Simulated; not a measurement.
# Molecular dynamics of GeH2F2 (part 1 of 5)

System: GeH2F2.
Method: RKS r2SCANh/def2-mTZVP.

It belongs to a series of runs on one base structure; here: dynamics from the start. Figures and captions count atoms from 1; the log counts them from 0 in places.

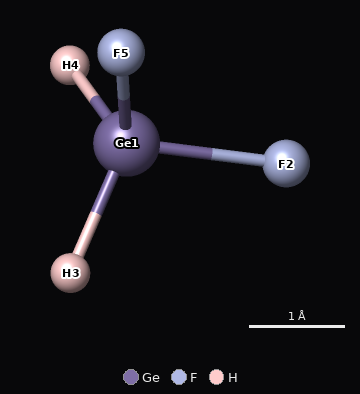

Fig. 1: The starting structure (ball-and-stick view, seen at a tilt; atoms are numbered from 1 in the order of the input). Sticks mark near contacts.

The input:
```yaml
crystal:
  periodic: [false, false, false]
  atoms:
    - { symbol: Ge, position_ang: [0.033656, 0.057741, -0.04683] }
    - { symbol: F, position_ang: [-0.000233, -0.000615, 1.675749] }
    - { symbol: H, position_ang: [1.486226, -0.054533, -0.491478] }
    - { symbol: H, position_ang: [-0.789785, 1.259524, -0.491739] }
    - { symbol: F, position_ang: [-0.789565, -1.368217, -0.557502] }
basis:
  gaussian: { orbitals: def2-mTZVP }
hamiltonian:
  xc: r2scanh
md:
  timestep: 0.25
  n_steps: 150
  ensemble: nve
  temperature: 50.0
  initial_velocities: maxwell_boltzmann
  seed: 436472
```

Launched with:
```bash
dft run input.yaml --threads 1 --pin off --max-ram 2048MiB --backend cpu --events-out ev --progress --plain --runs-dir out
```

What the program printed:
```
Engine: dft, aarch64-unknown-linux-gnu
Functional definition: r2SCANh
  parameter a = 0.1
  parameter k0 = 0.174
  parameter k1 = 0.065
  parameter a1 = 4.9479
  exchange = (1 - a)*r2scan_x(k0 = k0, k1 = k1, a1 = a1) + a*exact_x
  correlation = r2scan_c
765 factors; integrals over basis functions are off by at most 3.9e-4 eV
mean field evaluation 1: about -61982.2944 eV, gradient 5.0e1 eV
mean field evaluation 2: about -61973.5695 eV, gradient 9.4e1 eV
mean field evaluation 4: about -61985.5868 eV, gradient 1.8e0 eV
mean field evaluation 8: about -61985.5962 eV, gradient 2.0e-2 eV
mean field -61985.59620826 eV, -2277.9286453073 hartree, gradient 2.0e-5 eV, S^2 0.000000; 0 other end points of the search recorded, 0 dependent functions left out
the calculation of the forces begins
reference -61985.59621524 eV, -2277.9286455641 hartree; 26, 26 occupied and 54, 54 virtual orbitals, 765 factors
md step     0: t =     0.00 fs  T =    50.0 K  F+E_penalty+E_count = -61985.59620826 eV  E_kin = 0.019389 eV  conserved = -61985.57681926 eV  (25 SCF iters)
these checks for a lower state are left out or cut short: starts, cluster_reference, orbital_swaps, neighbouring_geometries, increment
765 factors; integrals over basis functions are off by at most 3.9e-4 eV
mean field evaluation 16: about -61985.5900 eV, gradient 1.1e-1 eV
mean field -61985.59615640 eV, -2277.9286434015 hartree, gradient 6.6e-5 eV, S^2 0.000000; 0 other end points of the search recorded, 0 dependent functions left out
the calculation of the forces begins
reference -61985.59616339 eV, -2277.9286436583 hartree; 26, 26 occupied and 54, 54 virtual orbitals, 765 factors
md step     1: t =     0.25 fs  T =    49.9 K  F+E_penalty+E_count = -61985.59615640 eV  E_kin = 0.019337 eV  conserved = -61985.57681916 eV  (19 SCF iters)
[... from here on the SCF iterations and repeated set-up lines of each step are left out, up to the last step ...]
md step     2: t =     0.50 fs  T =    49.5 K  F+E_penalty+E_count = -61985.59601752 eV  E_kin = 0.019199 eV  conserved = -61985.57681891 eV  (19 SCF iters)
md step     3: t =     0.75 fs  T =    48.9 K  F+E_penalty+E_count = -61985.59579570 eV  E_kin = 0.018977 eV  conserved = -61985.57681852 eV  (19 SCF iters)
md step     4: t =     1.00 fs  T =    48.2 K  F+E_penalty+E_count = -61985.59549716 eV  E_kin = 0.018679 eV  conserved = -61985.57681801 eV  (19 SCF iters)
md step     5: t =     1.25 fs  T =    47.2 K  F+E_penalty+E_count = -61985.59513000 eV  E_kin = 0.018313 eV  conserved = -61985.57681738 eV  (19 SCF iters)
md step     6: t =     1.50 fs  T =    46.1 K  F+E_penalty+E_count = -61985.59470391 eV  E_kin = 0.017887 eV  conserved = -61985.57681671 eV  (19 SCF iters)
md step     7: t =     1.75 fs  T =    44.9 K  F+E_penalty+E_count = -61985.59422963 eV  E_kin = 0.017414 eV  conserved = -61985.57681600 eV  (19 SCF iters)
md step     8: t =     2.00 fs  T =    43.6 K  F+E_penalty+E_count = -61985.59371865 eV  E_kin = 0.016903 eV  conserved = -61985.57681526 eV  (19 SCF iters)
md step     9: t =     2.25 fs  T =    42.2 K  F+E_penalty+E_count = -61985.59318270 eV  E_kin = 0.016368 eV  conserved = -61985.57681454 eV  (19 SCF iters)
md step    10: t =     2.50 fs  T =    40.8 K  F+E_penalty+E_count = -61985.59263336 eV  E_kin = 0.015820 eV  conserved = -61985.57681386 eV  (19 SCF iters)
md step    11: t =     2.75 fs  T =    39.4 K  F+E_penalty+E_count = -61985.59208161 eV  E_kin = 0.015268 eV  conserved = -61985.57681323 eV  (19 SCF iters)
md step    12: t =     3.00 fs  T =    38.0 K  F+E_penalty+E_count = -61985.59153749 eV  E_kin = 0.014725 eV  conserved = -61985.57681269 eV  (19 SCF iters)
md step    13: t =     3.25 fs  T =    36.6 K  F+E_penalty+E_count = -61985.59100973 eV  E_kin = 0.014197 eV  conserved = -61985.57681224 eV  (19 SCF iters)
md step    14: t =     3.50 fs  T =    35.3 K  F+E_penalty+E_count = -61985.59050550 eV  E_kin = 0.013694 eV  conserved = -61985.57681191 eV  (19 SCF iters)
md step    15: t =     3.75 fs  T =    34.1 K  F+E_penalty+E_count = -61985.59003020 eV  E_kin = 0.013219 eV  conserved = -61985.57681169 eV  (19 SCF iters)
md step    16: t =     4.00 fs  T =    32.9 K  F+E_penalty+E_count = -61985.58958732 eV  E_kin = 0.012776 eV  conserved = -61985.57681160 eV  (19 SCF iters)
md step    17: t =     4.25 fs  T =    31.9 K  F+E_penalty+E_count = -61985.58917836 eV  E_kin = 0.012367 eV  conserved = -61985.57681161 eV  (19 SCF iters)
md step    18: t =     4.50 fs  T =    30.9 K  F+E_penalty+E_count = -61985.58880292 eV  E_kin = 0.011991 eV  conserved = -61985.57681176 eV  (19 SCF iters)
md step    19: t =     4.75 fs  T =    30.0 K  F+E_penalty+E_count = -61985.58845868 eV  E_kin = 0.011647 eV  conserved = -61985.57681201 eV  (19 SCF iters)
md step    20: t =     5.00 fs  T =    29.2 K  F+E_penalty+E_count = -61985.58814168 eV  E_kin = 0.011329 eV  conserved = -61985.57681235 eV  (19 SCF iters)
md step    21: t =     5.25 fs  T =    28.5 K  F+E_penalty+E_count = -61985.58784648 eV  E_kin = 0.011034 eV  conserved = -61985.57681276 eV  (19 SCF iters)
md step    22: t =     5.50 fs  T =    27.7 K  F+E_penalty+E_count = -61985.58756649 eV  E_kin = 0.010753 eV  conserved = -61985.57681323 eV  (19 SCF iters)
md step    23: t =     5.75 fs  T =    27.0 K  F+E_penalty+E_count = -61985.58729429 eV  E_kin = 0.010481 eV  conserved = -61985.57681372 eV  (19 SCF iters)
md step    24: t =     6.00 fs  T =    26.3 K  F+E_penalty+E_count = -61985.58702205 eV  E_kin = 0.010208 eV  conserved = -61985.57681422 eV  (19 SCF iters)
md step    25: t =     6.25 fs  T =    25.6 K  F+E_penalty+E_count = -61985.58674193 eV  E_kin = 0.009927 eV  conserved = -61985.57681469 eV  (26 SCF iters)
md step    26: t =     6.50 fs  T =    24.8 K  F+E_penalty+E_count = -61985.58644648 eV  E_kin = 0.009631 eV  conserved = -61985.57681511 eV  (19 SCF iters)
md step    27: t =     6.75 fs  T =    24.0 K  F+E_penalty+E_count = -61985.58612909 eV  E_kin = 0.009314 eV  conserved = -61985.57681548 eV  (20 SCF iters)
md step    28: t =     7.00 fs  T =    23.1 K  F+E_penalty+E_count = -61985.58578430 eV  E_kin = 0.008969 eV  conserved = -61985.57681573 eV  (20 SCF iters)
md step    29: t =     7.25 fs  T =    22.2 K  F+E_penalty+E_count = -61985.58540830 eV  E_kin = 0.008592 eV  conserved = -61985.57681587 eV  (20 SCF iters)
md step    30: t =     7.50 fs  T =    21.1 K  F+E_penalty+E_count = -61985.58499904 eV  E_kin = 0.008183 eV  conserved = -61985.57681588 eV  (20 SCF iters)
md step    31: t =     7.75 fs  T =    20.0 K  F+E_penalty+E_count = -61985.58455660 eV  E_kin = 0.007741 eV  conserved = -61985.57681574 eV  (19 SCF iters)
md step    32: t =     8.00 fs  T =    18.7 K  F+E_penalty+E_count = -61985.58408324 eV  E_kin = 0.007268 eV  conserved = -61985.57681547 eV  (19 SCF iters)
md step    33: t =     8.25 fs  T =    17.5 K  F+E_penalty+E_count = -61985.58358345 eV  E_kin = 0.006768 eV  conserved = -61985.57681506 eV  (19 SCF iters)
md step    34: t =     8.50 fs  T =    16.1 K  F+E_penalty+E_count = -61985.58306388 eV  E_kin = 0.006249 eV  conserved = -61985.57681453 eV  (19 SCF iters)
md step    35: t =     8.75 fs  T =    14.7 K  F+E_penalty+E_count = -61985.58253314 eV  E_kin = 0.005719 eV  conserved = -61985.57681389 eV  (19 SCF iters)
md step    36: t =     9.00 fs  T =    13.4 K  F+E_penalty+E_count = -61985.58200154 eV  E_kin = 0.005188 eV  conserved = -61985.57681316 eV  (19 SCF iters)
md step    37: t =     9.25 fs  T =    12.0 K  F+E_penalty+E_count = -61985.58148075 eV  E_kin = 0.004668 eV  conserved = -61985.57681241 eV  (19 SCF iters)
md step    38: t =     9.50 fs  T =    10.8 K  F+E_penalty+E_count = -61985.58098320 eV  E_kin = 0.004172 eV  conserved = -61985.57681161 eV  (19 SCF iters)
md step    39: t =     9.75 fs  T =     9.6 K  F+E_penalty+E_count = -61985.58052174 eV  E_kin = 0.003711 eV  conserved = -61985.57681082 eV  (19 SCF iters)
md step    40: t =    10.00 fs  T =     8.5 K  F+E_penalty+E_count = -61985.58010899 eV  E_kin = 0.003299 eV  conserved = -61985.57681008 eV  (19 SCF iters)
md step    41: t =    10.25 fs  T =     7.6 K  F+E_penalty+E_count = -61985.57975679 eV  E_kin = 0.002947 eV  conserved = -61985.57680942 eV  (19 SCF iters)
md step    42: t =    10.50 fs  T =     6.9 K  F+E_penalty+E_count = -61985.57947566 eV  E_kin = 0.002667 eV  conserved = -61985.57680887 eV  (18 SCF iters)
md step    43: t =    10.75 fs  T =     6.4 K  F+E_penalty+E_count = -61985.57927433 eV  E_kin = 0.002466 eV  conserved = -61985.57680847 eV  (18 SCF iters)
md step    44: t =    11.00 fs  T =     6.1 K  F+E_penalty+E_count = -61985.57915927 eV  E_kin = 0.002351 eV  conserved = -61985.57680822 eV  (18 SCF iters)
md step    45: t =    11.25 fs  T =     6.0 K  F+E_penalty+E_count = -61985.57913441 eV  E_kin = 0.002326 eV  conserved = -61985.57680814 eV  (18 SCF iters)
md step    46: t =    11.50 fs  T =     6.2 K  F+E_penalty+E_count = -61985.57920094 eV  E_kin = 0.002393 eV  conserved = -61985.57680825 eV  (18 SCF iters)
md step    47: t =    11.75 fs  T =     6.6 K  F+E_penalty+E_count = -61985.57935723 eV  E_kin = 0.002549 eV  conserved = -61985.57680852 eV  (16 SCF iters)
md step    48: t =    12.00 fs  T =     7.2 K  F+E_penalty+E_count = -61985.57959889 eV  E_kin = 0.002790 eV  conserved = -61985.57680896 eV  (18 SCF iters)
md step    49: t =    12.25 fs  T =     8.0 K  F+E_penalty+E_count = -61985.57991895 eV  E_kin = 0.003109 eV  conserved = -61985.57680953 eV  (18 SCF iters)
md step    50: t =    12.50 fs  T =     9.0 K  F+E_penalty+E_count = -61985.58030821 eV  E_kin = 0.003498 eV  conserved = -61985.57681023 eV  (18 SCF iters)
md step    51: t =    12.75 fs  T =    10.2 K  F+E_penalty+E_count = -61985.58075562 eV  E_kin = 0.003945 eV  conserved = -61985.57681100 eV  (19 SCF iters)
md step    52: t =    13.00 fs  T =    11.4 K  F+E_penalty+E_count = -61985.58124878 eV  E_kin = 0.004437 eV  conserved = -61985.57681183 eV  (19 SCF iters)
md step    53: t =    13.25 fs  T =    12.8 K  F+E_penalty+E_count = -61985.58177449 eV  E_kin = 0.004962 eV  conserved = -61985.57681267 eV  (26 SCF iters)
md step    54: t =    13.50 fs  T =    14.2 K  F+E_penalty+E_count = -61985.58231929 eV  E_kin = 0.005506 eV  conserved = -61985.57681348 eV  (19 SCF iters)
md step    55: t =    13.75 fs  T =    15.6 K  F+E_penalty+E_count = -61985.58287007 eV  E_kin = 0.006056 eV  conserved = -61985.57681422 eV  (19 SCF iters)
md step    56: t =    14.00 fs  T =    17.0 K  F+E_penalty+E_count = -61985.58341461 eV  E_kin = 0.006600 eV  conserved = -61985.57681490 eV  (19 SCF iters)
md step    57: t =    14.25 fs  T =    18.4 K  F+E_penalty+E_count = -61985.58394193 eV  E_kin = 0.007126 eV  conserved = -61985.57681547 eV  (19 SCF iters)
md step    58: t =    14.50 fs  T =    19.7 K  F+E_penalty+E_count = -61985.58444282 eV  E_kin = 0.007627 eV  conserved = -61985.57681592 eV  (19 SCF iters)
md step    59: t =    14.75 fs  T =    20.9 K  F+E_penalty+E_count = -61985.58491006 eV  E_kin = 0.008094 eV  conserved = -61985.57681623 eV  (19 SCF iters)
md step    60: t =    15.00 fs  T =    22.0 K  F+E_penalty+E_count = -61985.58533864 eV  E_kin = 0.008522 eV  conserved = -61985.57681639 eV  (19 SCF iters)
md step    61: t =    15.25 fs  T =    23.0 K  F+E_penalty+E_count = -61985.58572584 eV  E_kin = 0.008909 eV  conserved = -61985.57681641 eV  (20 SCF iters)
md step    62: t =    15.50 fs  T =    23.9 K  F+E_penalty+E_count = -61985.58607121 eV  E_kin = 0.009255 eV  conserved = -61985.57681630 eV  (20 SCF iters)
md step    63: t =    15.75 fs  T =    24.7 K  F+E_penalty+E_count = -61985.58637646 eV  E_kin = 0.009560 eV  conserved = -61985.57681605 eV  (20 SCF iters)
md step    64: t =    16.00 fs  T =    25.3 K  F+E_penalty+E_count = -61985.58664522 eV  E_kin = 0.009830 eV  conserved = -61985.57681569 eV  (20 SCF iters)
md step    65: t =    16.25 fs  T =    26.0 K  F+E_penalty+E_count = -61985.58688285 eV  E_kin = 0.010068 eV  conserved = -61985.57681527 eV  (20 SCF iters)
md step    66: t =    16.50 fs  T =    26.5 K  F+E_penalty+E_count = -61985.58709596 eV  E_kin = 0.010281 eV  conserved = -61985.57681479 eV  (19 SCF iters)
md step    67: t =    16.75 fs  T =    27.0 K  F+E_penalty+E_count = -61985.58729209 eV  E_kin = 0.010478 eV  conserved = -61985.57681429 eV  (19 SCF iters)
md step    68: t =    17.00 fs  T =    27.5 K  F+E_penalty+E_count = -61985.58747931 eV  E_kin = 0.010666 eV  conserved = -61985.57681377 eV  (19 SCF iters)
md step    69: t =    17.25 fs  T =    28.0 K  F+E_penalty+E_count = -61985.58766577 eV  E_kin = 0.010852 eV  conserved = -61985.57681328 eV  (19 SCF iters)
md step    70: t =    17.50 fs  T =    28.5 K  F+E_penalty+E_count = -61985.58785928 eV  E_kin = 0.011046 eV  conserved = -61985.57681284 eV  (19 SCF iters)
md step    71: t =    17.75 fs  T =    29.0 K  F+E_penalty+E_count = -61985.58806693 eV  E_kin = 0.011254 eV  conserved = -61985.57681246 eV  (19 SCF iters)
md step    72: t =    18.00 fs  T =    29.6 K  F+E_penalty+E_count = -61985.58829473 eV  E_kin = 0.011483 eV  conserved = -61985.57681217 eV  (19 SCF iters)
md step    73: t =    18.25 fs  T =    30.3 K  F+E_penalty+E_count = -61985.58854731 eV  E_kin = 0.011735 eV  conserved = -61985.57681199 eV  (19 SCF iters)
md step    74: t =    18.50 fs  T =    31.0 K  F+E_penalty+E_count = -61985.58882767 eV  E_kin = 0.012016 eV  conserved = -61985.57681191 eV  (19 SCF iters)
md step    75: t =    18.75 fs  T =    31.8 K  F+E_penalty+E_count = -61985.58913700 eV  E_kin = 0.012325 eV  conserved = -61985.57681197 eV  (19 SCF iters)
md step    76: t =    19.00 fs  T =    32.7 K  F+E_penalty+E_count = -61985.58947453 eV  E_kin = 0.012662 eV  conserved = -61985.57681213 eV  (19 SCF iters)
md step    77: t =    19.25 fs  T =    33.6 K  F+E_penalty+E_count = -61985.58983761 eV  E_kin = 0.013025 eV  conserved = -61985.57681242 eV  (18 SCF iters)
md step    78: t =    19.50 fs  T =    34.6 K  F+E_penalty+E_count = -61985.59022166 eV  E_kin = 0.013409 eV  conserved = -61985.57681281 eV  (19 SCF iters)
md step    79: t =    19.75 fs  T =    35.6 K  F+E_penalty+E_count = -61985.59062031 eV  E_kin = 0.013807 eV  conserved = -61985.57681331 eV  (19 SCF iters)
md step    80: t =    20.00 fs  T =    36.6 K  F+E_penalty+E_count = -61985.59102563 eV  E_kin = 0.014212 eV  conserved = -61985.57681389 eV  (18 SCF iters)
md step    81: t =    20.25 fs  T =    37.7 K  F+E_penalty+E_count = -61985.59142837 eV  E_kin = 0.014614 eV  conserved = -61985.57681452 eV  (26 SCF iters)
md step    82: t =    20.50 fs  T =    38.7 K  F+E_penalty+E_count = -61985.59181830 eV  E_kin = 0.015003 eV  conserved = -61985.57681520 eV  (19 SCF iters)
md step    83: t =    20.75 fs  T =    39.6 K  F+E_penalty+E_count = -61985.59218454 eV  E_kin = 0.015369 eV  conserved = -61985.57681590 eV  (19 SCF iters)
md step    84: t =    21.00 fs  T =    40.5 K  F+E_penalty+E_count = -61985.59251604 eV  E_kin = 0.015699 eV  conserved = -61985.57681657 eV  (18 SCF iters)
md step    85: t =    21.25 fs  T =    41.2 K  F+E_penalty+E_count = -61985.59280192 eV  E_kin = 0.015985 eV  conserved = -61985.57681721 eV  (19 SCF iters)
md step    86: t =    21.50 fs  T =    41.8 K  F+E_penalty+E_count = -61985.59303200 eV  E_kin = 0.016214 eV  conserved = -61985.57681778 eV  (19 SCF iters)
md step    87: t =    21.75 fs  T =    42.2 K  F+E_penalty+E_count = -61985.59319719 eV  E_kin = 0.016379 eV  conserved = -61985.57681829 eV  (19 SCF iters)
md step    88: t =    22.00 fs  T =    42.5 K  F+E_penalty+E_count = -61985.59328982 eV  E_kin = 0.016471 eV  conserved = -61985.57681866 eV  (19 SCF iters)
md step    89: t =    22.25 fs  T =    42.5 K  F+E_penalty+E_count = -61985.59330411 eV  E_kin = 0.016485 eV  conserved = -61985.57681889 eV  (19 SCF iters)
md step    90: t =    22.50 fs  T =    42.3 K  F+E_penalty+E_count = -61985.59323642 eV  E_kin = 0.016417 eV  conserved = -61985.57681897 eV  (18 SCF iters)
md step    91: t =    22.75 fs  T =    41.9 K  F+E_penalty+E_count = -61985.59308515 eV  E_kin = 0.016267 eV  conserved = -61985.57681861 eV  (19 SCF iters)
md step    92: t =    23.00 fs  T =    41.3 K  F+E_penalty+E_count = -61985.59285204 eV  E_kin = 0.016034 eV  conserved = -61985.57681838 eV  (19 SCF iters)
md step    93: t =    23.25 fs  T =    40.5 K  F+E_penalty+E_count = -61985.59254046 eV  E_kin = 0.015722 eV  conserved = -61985.57681801 eV  (19 SCF iters)
md step    94: t =    23.50 fs  T =    39.6 K  F+E_penalty+E_count = -61985.59215645 eV  E_kin = 0.015339 eV  conserved = -61985.57681749 eV  (19 SCF iters)
md step    95: t =    23.75 fs  T =    38.4 K  F+E_penalty+E_count = -61985.59170829 eV  E_kin = 0.014891 eV  conserved = -61985.57681686 eV  (19 SCF iters)
md step    96: t =    24.00 fs  T =    37.1 K  F+E_penalty+E_count = -61985.59120623 eV  E_kin = 0.014390 eV  conserved = -61985.57681619 eV  (19 SCF iters)
md step    97: t =    24.25 fs  T =    35.7 K  F+E_penalty+E_count = -61985.59066183 eV  E_kin = 0.013846 eV  conserved = -61985.57681540 eV  (19 SCF iters)
md step    98: t =    24.50 fs  T =    34.2 K  F+E_penalty+E_count = -61985.59008791 eV  E_kin = 0.013273 eV  conserved = -61985.57681456 eV  (19 SCF iters)
md step    99: t =    24.75 fs  T =    32.7 K  F+E_penalty+E_count = -61985.58949775 eV  E_kin = 0.012684 eV  conserved = -61985.57681373 eV  (19 SCF iters)
md step   100: t =    25.00 fs  T =    31.2 K  F+E_penalty+E_count = -61985.58890461 eV  E_kin = 0.012092 eV  conserved = -61985.57681294 eV  (19 SCF iters)
md step   101: t =    25.25 fs  T =    29.7 K  F+E_penalty+E_count = -61985.58832113 eV  E_kin = 0.011509 eV  conserved = -61985.57681221 eV  (18 SCF iters)
md step   102: t =    25.50 fs  T =    28.2 K  F+E_penalty+E_count = -61985.58775886 eV  E_kin = 0.010947 eV  conserved = -61985.57681160 eV  (19 SCF iters)
md step   103: t =    25.75 fs  T =    26.9 K  F+E_penalty+E_count = -61985.58722766 eV  E_kin = 0.010417 eV  conserved = -61985.57681111 eV  (19 SCF iters)
md step   104: t =    26.00 fs  T =    25.6 K  F+E_penalty+E_count = -61985.58673546 eV  E_kin = 0.009925 eV  conserved = -61985.57681078 eV  (19 SCF iters)
```

The r2SCANh/def2-mTZVP dynamics run behind this (5 atoms in its input) took 8 min of wall time on one thread of Arm Neoverse V2, with a peak memory of 0.16 GiB. The host was shared, so the time is rough. The program was a development build.
